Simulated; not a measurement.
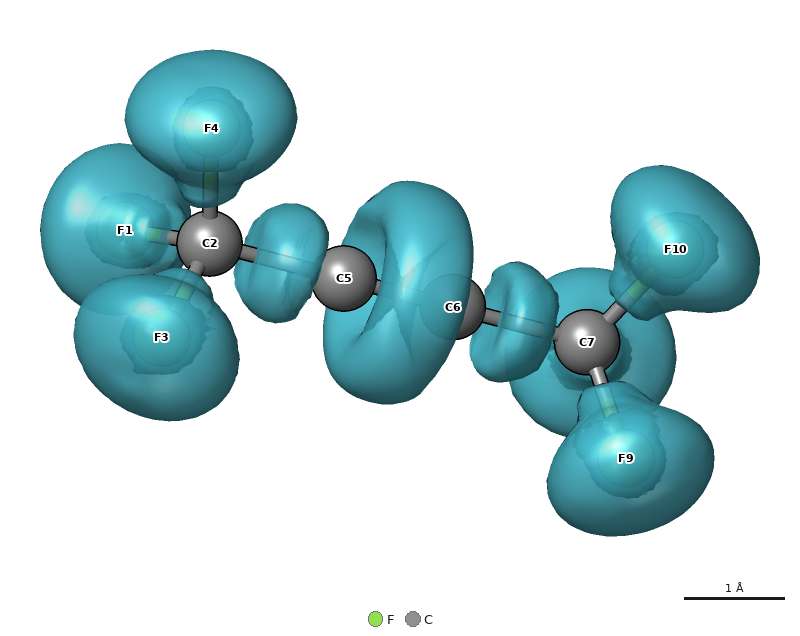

Figure 1: C4F6. Isosurface of the electron localisation function at 0.75 (cyan), seen at an oblique angle. Only the valence region is drawn (cores and ρ < 0.01 e/Å³ removed).

Geometry: PBE0-D4/def2-TZVP.

The calculation used an electronic-structure code, isolated molecule in a Gaussian basis; Hartree-Fock.

The calculation's input:

```
crystal:
  periodic: [false, false, false]
  atoms:
    - symbol: F
      position_ang: [-0.457930, -2.575180, -1.070930]
    - symbol: C
      position_ang: [-0.670720, -1.314450, -1.443270]
    - symbol: F
      position_ang: [-1.976620, -1.159370, -1.652910]
    - symbol: F
      position_ang: [-0.038990, -1.111400, -2.597850]
    - symbol: C
      position_ang: [-0.193560, -0.380760, -0.417380]
    - symbol: C
      position_ang: [0.194700, 0.379780, 0.417740]
    - symbol: C
      position_ang: [0.670770, 1.314410, 1.443280]
    - symbol: F
      position_ang: [1.181570, 0.656410, 2.482260]
    - symbol: F
      position_ang: [-0.326350, 2.077920, 1.886260]
    - symbol: F
      position_ang: [1.617140, 2.112640, 0.952790]
basis:
  gaussian: {orbitals: def2-SVP}
hamiltonian: {xc: hf}
accuracy: high
output: {forces: true, orbitals: {seedname: orbitals}}
```

Run with:

```sh
dft run input.yaml --threads 1 --pin off --max-ram 3480MiB --events-out events.jsonl --progress --plain --runs-dir runs
```

Question: Where are the electrons localised?

Answer: The surface consists of three regions between bonded C–C atoms (shared pairs) and six regions on F in which the atom's valence shell and bonds are merged. Profiles from the grid: C–C (1.19 Å): the ELF peaks at about 0.80 between the atoms: a short, multiple covalent bond. C–F (1.33 Å): the ELF peaks at about 0.90 between the atoms: a polar covalent bond.

The run behind this (10 atoms in its input) took 13 s on one thread of Arm Neoverse V2. The host was shared with other jobs. The program was a development build.
